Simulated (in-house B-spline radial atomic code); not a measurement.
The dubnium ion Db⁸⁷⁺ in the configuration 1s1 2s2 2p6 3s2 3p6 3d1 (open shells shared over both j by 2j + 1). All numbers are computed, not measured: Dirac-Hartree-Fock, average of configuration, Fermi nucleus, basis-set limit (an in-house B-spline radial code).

Wanted: the large and small radial components of the 3d3/2 spinor.

The spinor has κ = 2: the large component has l = 2 and 0 radial nodes, the small one has l = 1. The small component carries 1.4 % of the norm; ⟨r⟩ = 0.104 bohr and the eigenvalue is −13.01 keV.

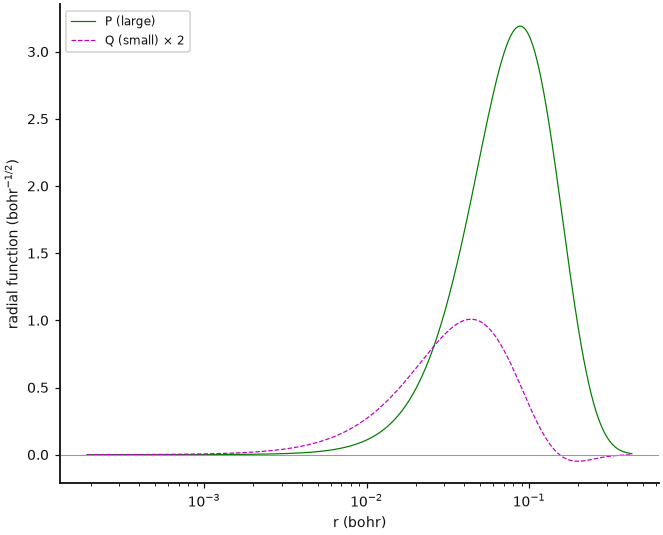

Timing: the calculation behind this took 0.25 s of wall time on one thread (processor not recorded).
